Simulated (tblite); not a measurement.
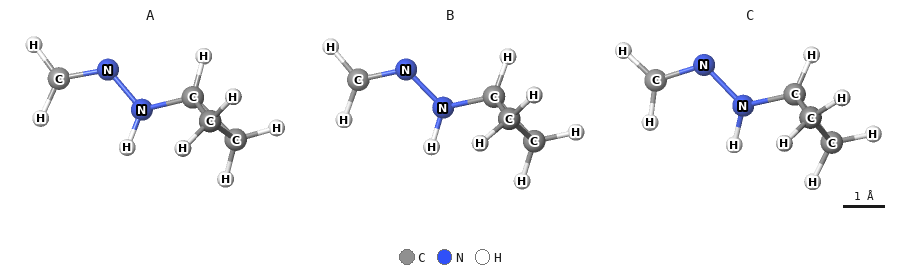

3 geometries from one relaxation of C4H8N2, in shuffled order. A ball-and-stick model, seen at a tilt.

Method: GFN2-xTB geometry optimisation, gas phase (tblite 0.8.0). 

Put them in the order of the run, from the start to the converged end.

Answer. C, B, A. They are steps 0, 27, 85, at +0.643 eV, +0.018 eV relative to the last. The energy falls by 0.643 eV in 85 geometry steps. The largest move after the best rigid fit is that of an H atom, 0.56 Å. By element the largest moves are H 0.56 Å, N 0.19 Å, C 0.14 Å. Among the contacts that change: N–N 1.408 → 1.326 Å, C–N 1.317 → 1.265 Å, C–H 1.125 → 1.080 Å, H–N 1.063 → 1.021 Å. Among the angles between lasting bonds that change: N–C–H 116.3° → 124.0°, N–C–C 113.1° → 119.6°, H–C–H 119.5° → 113.7°. Cost: 0.88 s on 1 thread of AMD EPYC, on a shared host.
